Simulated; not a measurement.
# CH₂AlN: what the fields show

```xyz
5

C    -2.0837    2.0553    0.3209
Al   -0.4442    1.0457    0.6395
N    -3.0729    2.6619    0.1302
H     0.2262    0.3417   -0.6087
H     0.1009    1.0011    2.1241
```

Geometry: BLYP-D3(BJ)/def2-SVP.

Level of theory: isolated molecule in a Gaussian basis; Kohn-Sham density functional theory, functional PBE0.

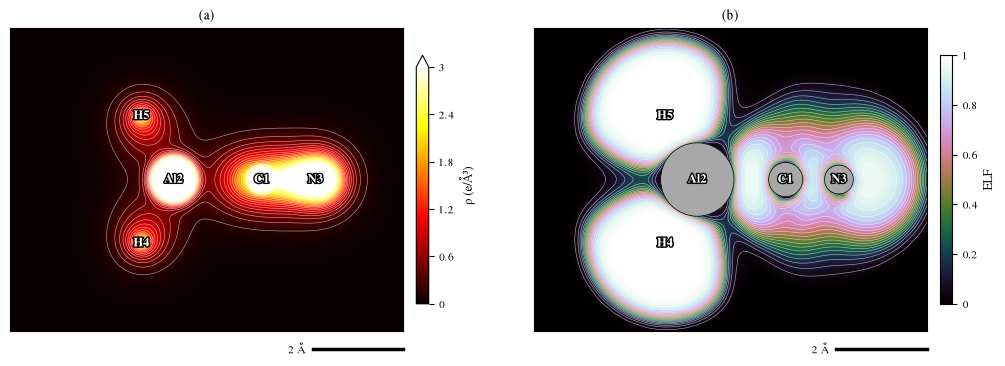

Figure 1. (a) electron density; (b) electron localisation function on the molecular plane. Grey discs cover the atomic cores in the ELF map.

> What does the map show?

The section cuts through C, Al, N and H sites. C–N (1.18 Å): the density is about 3.6 e/Å³ at the midpoint; the ELF peaks at about 0.85 between the atoms; a short, multiple covalent bond. C–Al (1.95 Å): ρ at the midpoint is about 0.68 e/Å³; the ELF peaks at about 0.95 between the atoms (a shared but strongly polarised pair). Al–H (1.58 Å): the density is about 0.57 e/Å³ at the midpoint; the ELF climbs to about 1 towards the hydrogen. The ELF also peaks beside N3, away from the bonds: lone-pair regions.

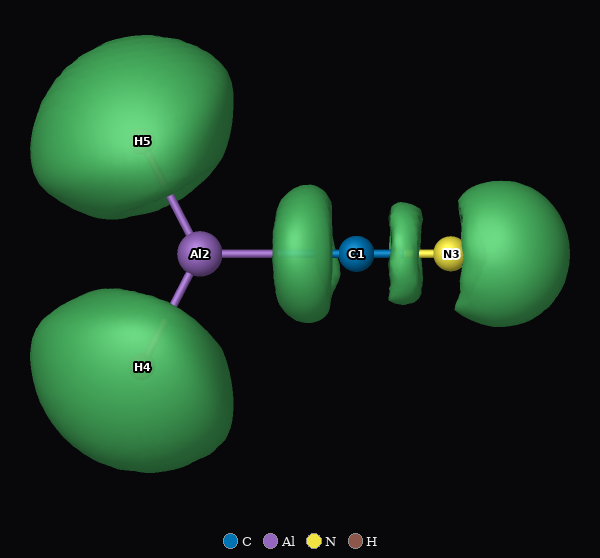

Figure 2. Isosurface of the ELF at 0.8 (green), seen across its widest extent. Only the valence region is drawn (cores and ρ < 0.01 e/Å³ removed).

> Identify the bonds, lone pairs and shells in this picture.

At this value the surface marks out one region between bonded C–N atoms (shared pairs), two regions around hydrogen nuclei, one lobe of the valence shell of C pointing towards Al (polar bonds) and one lobe on N, pointing away from the bonds (lone pairs).

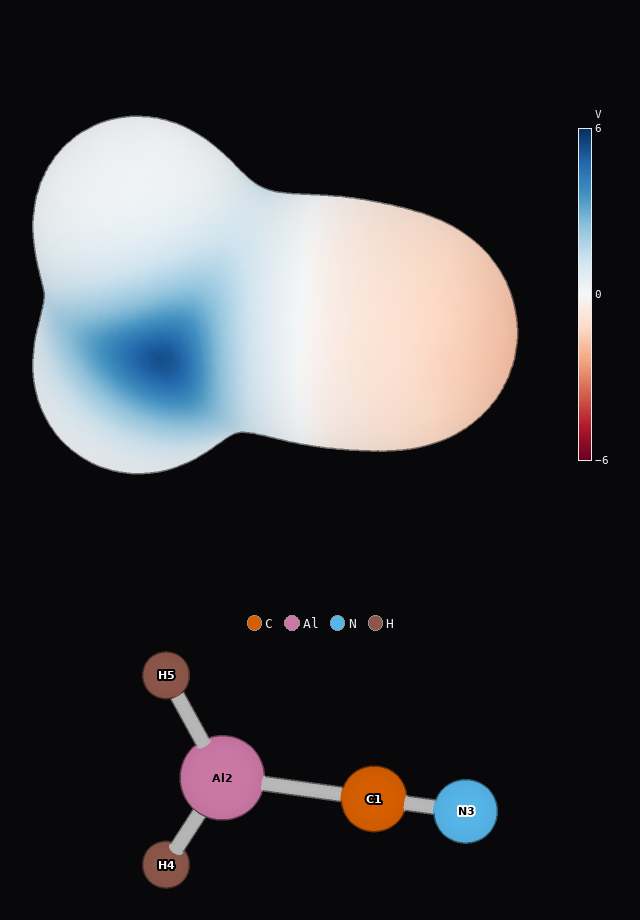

Figure 3. The electrostatic potential painted on the density surface at 0.002 e/bohr³, seen at a tilt; the colour scale runs from red (negative) to blue (positive). The bare structure is drawn below in the same view.

> Which sites attract a positive test charge, and which a negative one?

A positive charge is drawn to the negative regions and a negative charge to the positive ones. The most negative region (about −1.7 V, or −39 kcal/mol for a unit charge) lies over N3, the most positive (about +5.1 V, or +118 kcal/mol for a unit charge) over Al2. N3 is a likely acceptor of a hydrogen bond.

The run behind this (5 atoms in its input) took 7.5 s of wall time on one thread of AMD EPYC (Zen 3). The command was `dft run input.yaml --threads 1 --pin off --max-ram 2610MiB --events-out events.jsonl --progress --plain --runs-dir runs`. The host was shared with other jobs. The program was a development build.
